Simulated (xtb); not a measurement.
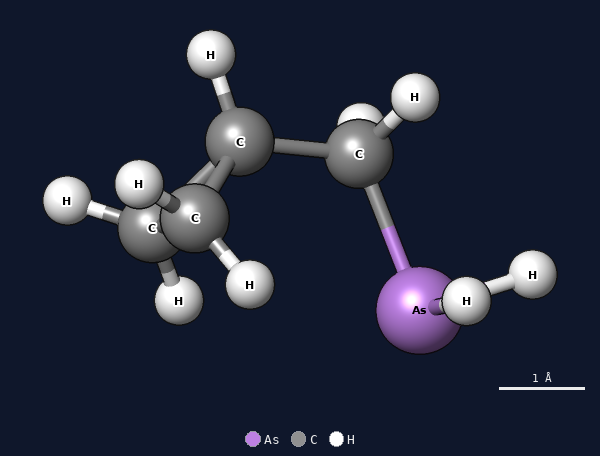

*The input geometry (ball-and-stick view, seen at a tilt).*

Bond lengths as drawn: As–C 1.99 Å, As–H 1.50 Å, C–C 1.50 to 1.51 Å and C–H 1.08 to 1.10 Å.

## Geometry relaxation, with input and output: C4H9As (part 1 of 4)

System: C4H9As.
Method: GFN2-xTB (xtb 6.7.1).

The geometry comes from this level: GFN2-xTB.

### Input (struc.xyz)
```
14
C4H9As
As    -1.63274     1.26245    -0.20848
C     -0.20662     0.59032     1.00743
C      0.67484    -0.48216     0.41357
C      0.07730    -1.57334    -0.41841
C      0.94384    -0.53181    -1.05778
H     -2.12308     2.25934     0.80124
H     -0.79262     2.34501    -0.82904
H      0.40788     1.43107     1.34511
H     -0.70920     0.18267     1.89358
H      1.49681    -0.76946     1.06360
H     -0.98876    -1.53193    -0.61016
H      0.46367    -2.57649    -0.31826
H      0.46060     0.21043    -1.68380
H      1.92809    -0.81609    -1.39859
```

Run as:
```bash
xtb struc.xyz --ohess vtight | tee out.txt
```

### What the program printed
```
* xtb version 6.7.1
   ID    Z sym.   atoms
    1   33 As     1
    2    6 C      2-5
    3    1 H      6-14

           -------------------------------------------------
          |                Calculation Setup                |
           -------------------------------------------------

          program call               : xtb struc.xyz --ohess vtight
          coordinate file            : struc.xyz
          omp threads                :                     1

           -------------------------------------------------
          |                 G F N 2 - x T B                 |
           -------------------------------------------------

      * Hamiltonian:
        H0-scaling (s, p, d)           1.850000    2.230000    2.230000
        zeta-weighting                 0.500000
      * Dispersion:
        s8                             2.700000
        a1                             0.520000
        a2                             5.000000
        s9                             5.000000
      * Repulsion:
        kExp                           1.500000    1.000000
        rExp                           1.000000
      * Coulomb:
        alpha                          2.000000
        third order                    shell-resolved
        anisotropic                    true
        a3                             3.000000
        a5                             4.000000
        cn-shift                       1.200000
        cn-exp                         4.000000
        max-rad                        5.000000

          ...................................................
          :                      SETUP                      :
          :.................................................:
          :  # basis functions                  35          :
          :  # atomic orbitals                  34          :
          :  # shells                           20          :
          :  # electrons                        30          :
          :  max. iterations                   250          :
          :  Hamiltonian                  GFN2-xTB          :
          :  restarted?                      false          :
          :  GBSA solvation                  false          :
          :  PC potential                    false          :
          :  electronic temp.          300.0000000     K    :
          :  accuracy                    1.0000000          :
          :  -> integral cutoff          0.2500000E+02      :
          :  -> integral neglect         0.1000000E-07      :
          :  -> SCF convergence          0.1000000E-05 Eh   :
          :  -> wf. convergence          0.1000000E-03 e    :
          :  Broyden damping             0.4000000          :
          :  net charge                          0          :
          :  unpaired electrons                  0          :
          ...................................................

 iter      E             dE          RMSdq      gap      omega  full diag
   1    -15.6393442 -0.156393E+02  0.378E+00    5.49       0.0  T
   2    -15.6772966 -0.379524E-01  0.339E+00    6.18       1.0  T
   3    -15.6827445 -0.544788E-02  0.205E+00    6.15       1.0  T
   4    -15.6831362 -0.391726E-03  0.746E-01    6.27       1.0  T
   5    -15.6834045 -0.268273E-03  0.401E-01    6.27       1.0  T
   6    -15.6834520 -0.475250E-04  0.149E-01    6.27       1.0  T
   7    -15.6834638 -0.118059E-04  0.225E-02    6.27       1.2  T
   8    -15.6834660 -0.219896E-05  0.741E-03    6.27       3.6  T
   9    -15.6834660 -0.107804E-07  0.364E-03    6.27       7.3  T
  10    -15.6834660 -0.650566E-08  0.103E-03    6.27      26.1  T
  11    -15.6834660 -0.353783E-08  0.362E-04    6.27      73.9  T
  12    -15.6834660 -0.719149E-09  0.103E-04    6.27     260.0  T

   *** convergence criteria satisfied after 12 iterations ***

         #    Occupation            Energy/Eh            Energy/eV
      -------------------------------------------------------------
         1        2.0000           -0.6448594             -17.5475
       ...           ...                  ...                  ...
         9        2.0000           -0.4590168             -12.4905
        10        2.0000           -0.4495355             -12.2325
        11        2.0000           -0.4317388             -11.7482
        12        2.0000           -0.4261881             -11.5972
        13        2.0000           -0.4195711             -11.4171
        14        2.0000           -0.4063811             -11.0582
        15        2.0000           -0.3884365             -10.5699 (HOMO)
        16                         -0.1581761              -4.3042 (LUMO)
        17                         -0.1506903              -4.1005
        18                         -0.0549194              -1.4944
        19                         -0.0144227              -0.3925
        20                          0.0675636               1.8385
       ...                                ...                  ...
        34                          0.9463587              25.7517
      -------------------------------------------------------------
                  HL-Gap            0.2302604 Eh            6.2657 eV
             Fermi-level           -0.2733063 Eh           -7.4370 eV

 SCC (total)                   0 d,  0 h,  0 min,  0.006 sec
 SCC setup                      ...        0 min,  0.000 sec (  1.031%)
 Dispersion                     ...        0 min,  0.000 sec (  0.781%)
 classical contributions        ...        0 min,  0.000 sec (  0.268%)
 integral evaluation            ...        0 min,  0.001 sec ( 15.431%)
 iterations                     ...        0 min,  0.003 sec ( 49.707%)
 molecular gradient             ...        0 min,  0.002 sec ( 31.512%)
 printout                       ...        0 min,  0.000 sec (  1.145%)

         :::::::::::::::::::::::::::::::::::::::::::::::::::::
         ::                     SUMMARY                     ::
         :::::::::::::::::::::::::::::::::::::::::::::::::::::
         :: total energy             -15.481751117944 Eh    ::
         :: gradient norm              0.000576037811 Eh/a0 ::
         :: HOMO-LUMO gap              6.265705687006 eV    ::
         ::.................................................::
         :: SCC energy               -15.683452995336 Eh    ::
         :: -> isotropic ES            0.002896964904 Eh    ::
         :: -> anisotropic ES          0.001507009996 Eh    ::
         :: -> anisotropic XC          0.007978427307 Eh    ::
         :: -> dispersion             -0.008853676006 Eh    ::
         :: repulsion energy           0.201701877392 Eh    ::
         :: add. restraining           0.000000000000 Eh    ::
         :: total charge              -0.000000000000 e     ::
         :::::::::::::::::::::::::::::::::::::::::::::::::::::

      -----------------------------------------------------------
     |                   =====================                   |
     |                        A N C O P T                        |
     |                   =====================                   |
     |               Approximate Normal Coordinate               |
     |                Rational Function Optimizer                |
      -----------------------------------------------------------
      -----------------------------------------------------------
     |                   =====================                   |
     |                        A N C O P T                        |
     |                   =====================                   |
     |               Approximate Normal Coordinate               |
     |                Rational Function Optimizer                |
      -----------------------------------------------------------

          ...................................................
          :                      SETUP                      :
          :.................................................:
          :   optimization level         verytight          :
          :   max. optcycles                   280          :
          :   ANC micro-cycles                  20          :
          :   degrees of freedom                36          :
          :.................................................:
          :   RF solver                   davidson          :
          :   write xtbopt.log                true          :
          :   linear?                        false          :
          :   energy convergence         0.1000000E-06 Eh   :
          :   grad. convergence          0.2000000E-03 Eh/α :
          :   maxmium RF displ.          1.0000000          :
          :   Hlow (freq-cutoff)         0.1000000E-01      :
          :   Hmax (freq-cutoff)         5.0000000          :
          :   S6 in model hess.         20.0000000          :
          ...................................................

generating ANC from exact Hessian ...
Using Lindh-Hessian (1995)
 Shifting diagonal of input Hessian by    9.0421241425610310E-003
 Lowest  eigenvalues of input Hessian
    0.000000    0.000000    0.000000    0.000000    0.000000    0.000000
    0.010000    0.010713    0.011771    0.015321    0.016175    0.021486
    0.024285    0.035915    0.040542    0.046309    0.051054    0.055865
 Highest eigenvalues
    1.086530    1.177976    1.179505    1.334968    1.342890    1.817659

........................................................................
.............................. CYCLE    1 ..............................
........................................................................

 iter      E             dE          RMSdq      gap      omega  full diag
   1    -15.6834660 -0.156835E+02  0.177E-05    6.27       0.0  T
   2    -15.6834660 -0.360600E-12  0.126E-05    6.27    2122.1  T
   3    -15.6834660 -0.728306E-13  0.619E-06    6.27    4318.8  T
     SCC iter.                  ...        0 min,  0.001 sec
     gradient                   ...        0 min,  0.002 sec
 * total energy  :   -15.4817511 Eh     change       -0.3256950E-10 Eh
   gradient norm :     0.0005754 Eh/α   predicted     0.0000000E+00 (-100.00%)
   displ. norm   :     0.0241031 α      lambda       -0.3837594E-05
   maximum displ.:     0.0175019 α      in ANC's #1, #4, #5, ...

........................................................................
.............................. CYCLE    2 ..............................
........................................................................

 iter      E             dE          RMSdq      gap      omega  full diag
   1    -15.6836343 -0.156836E+02  0.334E-02    6.26       0.0  T
   2    -15.6836344 -0.411614E-07  0.191E-02    6.26       1.4  T
   3    -15.6836344  0.153934E-07  0.304E-03    6.26       8.8  T
   4    -15.6836344 -0.290405E-07  0.166E-03    6.26      16.1  T
   5    -15.6836344 -0.675850E-09  0.603E-04    6.26      44.3  T
   6    -15.6836344 -0.142053E-09  0.203E-04    6.26     131.8  T
     SCC iter.                  ...        0 min,  0.002 sec
     gradient                   ...        0 min,  0.002 sec
 * total energy  :   -15.4817516 Eh     change       -0.5257200E-06 Eh
   gradient norm :     0.0005782 Eh/α   predicted    -0.1918814E-05 ( 264.99%)
   displ. norm   :     0.0150776 α      lambda       -0.3328686E-05
   maximum displ.:     0.0105351 α      in ANC's #1, #4, #7, ...

........................................................................
.............................. CYCLE    3 ..............................
........................................................................

 iter      E             dE          RMSdq      gap      omega  full diag
   1    -15.6836688 -0.156837E+02  0.328E-02    6.26       0.0  T
   2    -15.6836688 -0.104372E-07  0.189E-02    6.26       1.4  T
   3    -15.6836688  0.528368E-09  0.165E-03    6.26      16.2  T
   4    -15.6836688 -0.448140E-08  0.103E-03    6.26      26.0  T
   5    -15.6836688 -0.530585E-09  0.310E-04    6.26      86.2  T
   6    -15.6836688 -0.504379E-10  0.145E-04    6.26     184.3  T
     SCC iter.                  ...        0 min,  0.002 sec
     gradient                   ...        0 min,  0.002 sec
 * total energy  :   -15.4817547 Eh     change       -0.3062807E-05 Eh
   gradient norm :     0.0002876 Eh/α   predicted    -0.1665457E-05 ( -45.62%)
   displ. norm   :     0.0175862 α      lambda       -0.1392708E-05
   maximum displ.:     0.0144464 α      in ANC's #1, #5, #2, ...

........................................................................
.............................. CYCLE    4 ..............................
........................................................................

 iter      E             dE          RMSdq      gap      omega  full diag
   1    -15.6835894 -0.156836E+02  0.203E-02    6.27       0.0  T
   2    -15.6835894 -0.152209E-07  0.122E-02    6.27       2.2  T
   3    -15.6835894  0.154152E-07  0.220E-03    6.27      12.1  T
   4    -15.6835894 -0.208443E-07  0.892E-04    6.27      30.0  T
   5    -15.6835894 -0.234872E-09  0.364E-04    6.27      73.5  T
     SCC iter.                  ...        0 min,  0.001 sec
     gradient                   ...        0 min,  0.002 sec
 * total energy  :   -15.4817556 Eh     change       -0.8869967E-06 Eh
   gradient norm :     0.0003396 Eh/α   predicted    -0.6966396E-06 ( -21.46%)
   displ. norm   :     0.0173267 α      lambda       -0.1304438E-05
   maximum displ.:     0.0131620 α      in ANC's #1, #3, #6, ...

........................................................................
.............................. CYCLE    5 ..............................
........................................................................

 iter      E             dE          RMSdq      gap      omega  full diag
   1    -15.6835336 -0.156835E+02  0.229E-02    6.27       0.0  T
   2    -15.6835336 -0.163538E-07  0.137E-02    6.27       1.9  T
   3    -15.6835336  0.684035E-08  0.166E-03    6.27      16.1  T
   4    -15.6835336 -0.105796E-07  0.813E-04    6.27      32.9  T
   5    -15.6835336 -0.235792E-09  0.465E-04    6.27      57.5  T
     SCC iter.                  ...        0 min,  0.002 sec
     gradient                   ...        0 min,  0.002 sec
 * total energy  :   -15.4817567 Eh     change       -0.1131700E-05 Eh
   gradient norm :     0.0002294 Eh/α   predicted    -0.6542093E-06 ( -42.19%)
   displ. norm   :     0.0175015 α      lambda       -0.8647310E-06
   maximum displ.:     0.0124013 α      in ANC's #1, #2, #3, ...

........................................................................
.............................. CYCLE    6 ..............................
........................................................................

 iter      E             dE          RMSdq      gap      omega  full diag
   1    -15.6835669 -0.156836E+02  0.204E-02    6.26       0.0  T
   2    -15.6835669 -0.560533E-08  0.119E-02    6.26       2.2  T
   3    -15.6835669  0.902041E-09  0.121E-03    6.26      22.1  T
   4    -15.6835669 -0.283614E-08  0.638E-04    6.26      41.9  T
   5    -15.6835669  0.213802E-10  0.165E-04    6.26     162.0  T
     SCC iter.                  ...        0 min,  0.001 sec
     gradient                   ...        0 min,  0.002 sec
 * total energy  :   -15.4817573 Eh     change       -0.5932104E-06 Eh
   gradient norm :     0.0002392 Eh/α   predicted    -0.4322001E-06 ( -27.14%)
   displ. norm   :     0.0175301 α      lambda       -0.8307678E-06
   maximum displ.:     0.0119709 α      in ANC's #1, #2, #3, ...

........................................................................
.............................. CYCLE    7 ..............................
........................................................................
```

Cost: the xtb run behind this (14 atoms in its input) took 0.48 s on one thread of Intel Xeon Platinum 8375C (Ice Lake). The host was shared, so the time is rough.
